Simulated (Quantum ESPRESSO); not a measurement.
# Band gap under strain: honeycomb GaP monolayer

Runs of a honeycomb GaP monolayer, by RPBE in Quantum ESPRESSO; each point is a run of its own.

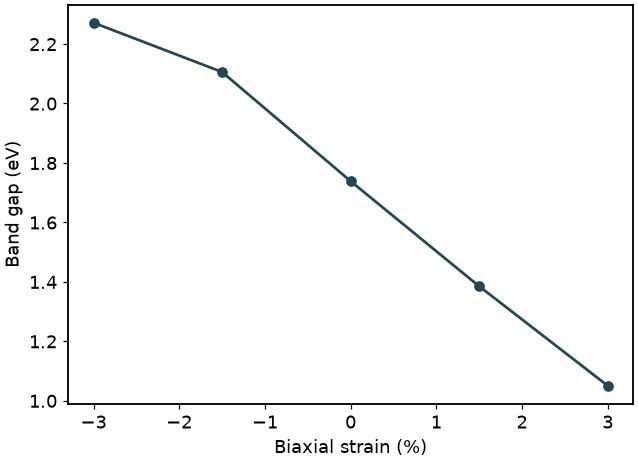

The gap is 1.74 eV in the starting cell, from which the strain counts, 2.27 eV at −3 % and 1.05 eV at +3 %. Among these cells the one at +1.5 % has the lowest energy, so the starting cell isn't quite the equilibrium of this functional. The gaps are taken between the mesh's k-points, so a finer mesh can make them a little smaller.

| Biaxial strain (%) | Band gap (eV) |
| --- | --- |
| −3 | 2.27 |
| −1.5 | 2.11 |
| 0 | 1.74 |
| 1.5 | 1.39 |
| 3 | 1.05 |

Unless a measurement is named, the values are calculated.

Measured cost: 2.7 min on 2 MPI ranks of Intel Xeon 6975P-C (Granite Rapids), shared host (Quantum ESPRESSO, whole script of 5 runs, RPBE, GaP, k-mesh 12×12×1, cutoff 40 Ry).

[This study's Quantum ESPRESSO runs used version 7.5.]
